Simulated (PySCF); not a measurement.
Run report: C₄H₇F₃Si, NMR shielding calculation

- system: C₄H₇F₃Si, SMILES FC(F)(F)[C@@H]1C[C@H]1[SiH3]
- method: GIAO PBE/pcSseg-1 NMR shielding, non-relativistic, gas phase (PySCF 2.14.0)

The geometry comes from this level: GFN2-xTB. It belongs to a series of runs on one base structure; here: PBE/pcSseg-1; level_shift 0.2. Figures and captions count atoms from 1; the log counts them from 0 in places.

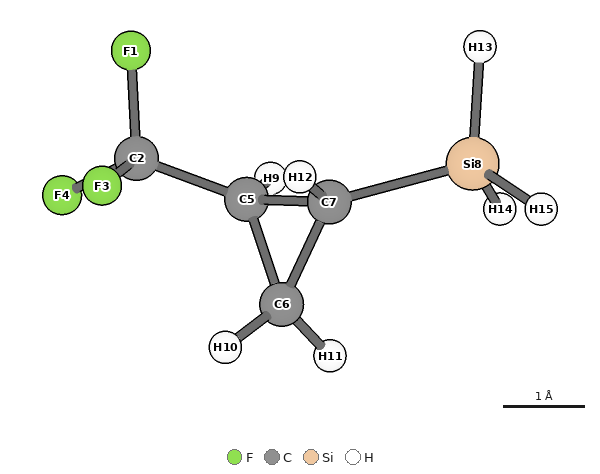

The input geometry (ball-and-stick view, seen on its broad side; atoms are numbered from 1 in the order of the input). Bond lengths as drawn: C–C 1.50 to 1.51 Å, C–F 1.34 to 1.35 Å, C–H 1.08 Å, C–Si 1.89 Å and H–Si 1.46 Å.

### The input
```
{"job": {"kind": "nmr", "xc": "PBE", "basis": "pcSseg-1", "pop": false, "scf": {"level_shift": 0.2}}, "charge": 0, "multiplicity": 1}
F     -2.258987     1.585851     0.071990
C     -2.018589     0.260144     0.093238
F     -2.210953    -0.136539     1.359354
F     -3.004786    -0.303192    -0.631584
C     -0.659320    -0.074636    -0.437013
C      0.016017    -1.324395     0.036574
C      0.524629     0.011590     0.488461
Si     2.158645     0.708106    -0.155237
H     -0.552477     0.227370    -1.470993
H     -0.512303    -1.945599     0.745447
H      0.587867    -1.881923    -0.689377
H      0.274245     0.271989     1.510570
H      2.068427     2.166951    -0.162261
H      2.358482     0.197014    -1.512861
H      3.224687     0.245258     0.731780
```

The first line tells a small driver script what to run in PySCF; the rest is the geometry in Å.

Launched with:
```bash
OMP_NUM_THREADS=1 python <driver script> task.json out
```

### What the program printed
```
final grid: 129176 points
cycle   1  E = -744.7889413943  dE =  1.014e+00  |g| = 9.846e-01  |ddm| = 3.383e+00
cycle   2  E = -744.6657946992  dE =  1.231e-01  |g| = 1.422e+00  |ddm| = 1.182e+00
cycle   3  E = -744.9467635359  dE = -2.810e-01  |g| = 2.575e-01  |ddm| = 4.879e-01
cycle   4  E = -744.9589100742  dE = -1.215e-02  |g| = 5.054e-02  |ddm| = 1.490e-01
cycle   5  E = -744.9593610914  dE = -4.510e-04  |g| = 5.770e-03  |ddm| = 4.258e-02
cycle   6  E = -744.9593668491  dE = -5.758e-06  |g| = 3.882e-03  |ddm| = 1.040e-02
cycle   7  E = -744.9593693392  dE = -2.490e-06  |g| = 1.109e-03  |ddm| = 2.604e-03
cycle   8  E = -744.9593695675  dE = -2.283e-07  |g| = 3.130e-04  |ddm| = 1.011e-03
cycle   9  E = -744.9593695798  dE = -1.238e-08  |g| = 1.278e-04  |ddm| = 2.962e-04
cycle  10  E = -744.9593695830  dE = -3.117e-09  |g| = 3.111e-05  |ddm| = 1.158e-04
cycle  11  E = -744.9593695832  dE = -2.467e-10  |g| = 7.510e-06  |ddm| = 3.384e-05
level shift removed, Fock matrix diagonalised once more
converged SCF energy = -744.9593695832

GIAO shielding tensors (ppm)
atom      isotropic    diamagn.    paramagn.     s11        s22        s33       span
  0 F      228.696     473.654    -244.958    135.497    225.704    324.887    189.390
  1 C       40.713     241.962    -201.249     31.642     42.275     48.223     16.581
  2 F      258.345     475.698    -217.353    171.000    267.899    336.136    165.136
  3 F      230.176     470.965    -240.789    135.438    228.367    326.724    191.287
  4 C      160.053     254.082     -94.029    124.983    145.649    209.527     84.544
  5 C      171.160     252.333     -81.173    144.819    167.920    200.740     55.921
  6 C      182.502     254.219     -71.717    154.287    181.712    211.506     57.219
  7 Si     396.496     880.957    -484.461    355.967    381.261    452.260     96.293
  8 H       30.463      32.576      -2.113     24.032     29.518     37.838     13.806
  9 H       30.504      31.496      -0.992     24.658     28.367     38.486     13.828
 10 H       31.059      31.784      -0.725     25.265     27.650     40.261     14.995
 11 H       31.321      32.621      -1.300     24.400     29.855     39.707     15.307
 12 H       27.323      28.952      -1.629     23.464     25.595     32.910      9.447
 13 H       28.305      29.458      -1.153     24.752     26.780     33.384      8.631
 14 H       27.331      28.518      -1.187     23.657     25.087     33.249      9.592
```

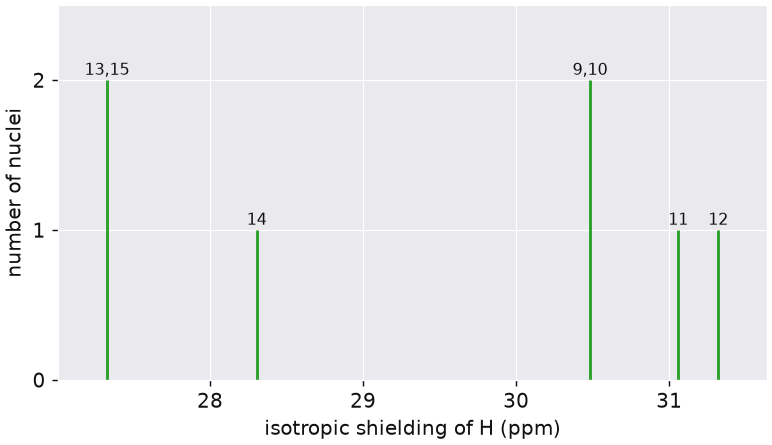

Isotropic shieldings of the hydrogen nuclei in this fixed geometry, labelled by atom number; shielding grows to the right, so chemical shift grows to the left. The least shielded is H13 (27.3 ppm), the most shielded H12 (31.3 ppm).

### Results in brief

```json
{"quantity": "outcome", "value": "converged"}
{"quantity": "total energy", "value": "−744.959370 hartree"}
{"quantity": "HOMO", "value": "−7.55 eV"}
{"quantity": "LUMO", "value": "−0.31 eV"}
{"quantity": "dipole moment", "value": "2.13 D"}
{"quantity": "isotropic shielding, F", "value": "228.7 to 258.3 ppm"}
{"quantity": "isotropic shielding, C", "value": "40.7 to 182.5 ppm"}
{"quantity": "isotropic shielding, Si", "value": "396.5 ppm"}
{"quantity": "isotropic shielding, H", "value": "27.3 to 31.3 ppm"}
{"quantity": "hardware", "value": "1 CPU thread, shared host"}
{"quantity": "wall time", "value": "50 s"}
{"quantity": "peak memory", "value": "0.74 GiB"}
```

### Notes

Settings noted for this run: PBE/pcSseg-1; level_shift 0.2.

Hardware used: one thread of Arm Neoverse N1. The machine was shared with other jobs.
